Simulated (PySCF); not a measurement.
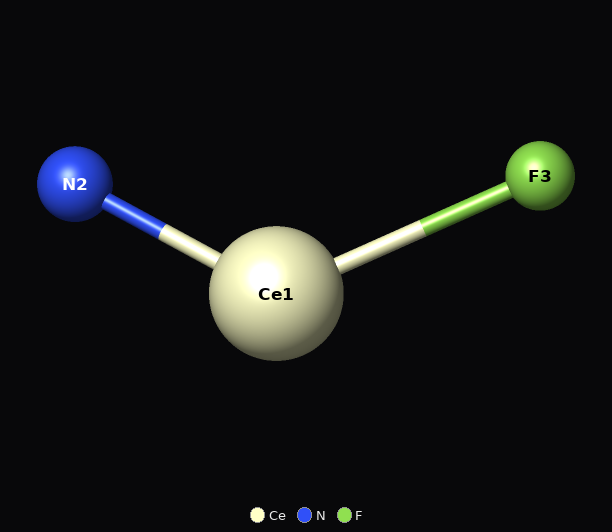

The species is neutral and a spin singlet. Harmonic vibrations computed with RKS-based B3LYP, Ce def2-SVP with ECP28, N def2-SVP, F def2-SVP; scalar-relativistic core potentials; density fitting (PySCF 2.14.0) at a stationary point of the same level.

> Minimum or transition state?

A minimum: no imaginary frequency, and the lowest mode lies at 101 cm⁻¹.

> List the wavenumbers.

3 modes: 101, 540, 1023 cm⁻¹.

The search tried a few shapes and spins; others may lie lower.

Time and hardware: the PySCF run behind this (3 atoms in its input) needed 2.4 min on 2 threads of Arm Neoverse N1. The host was shared with other jobs.
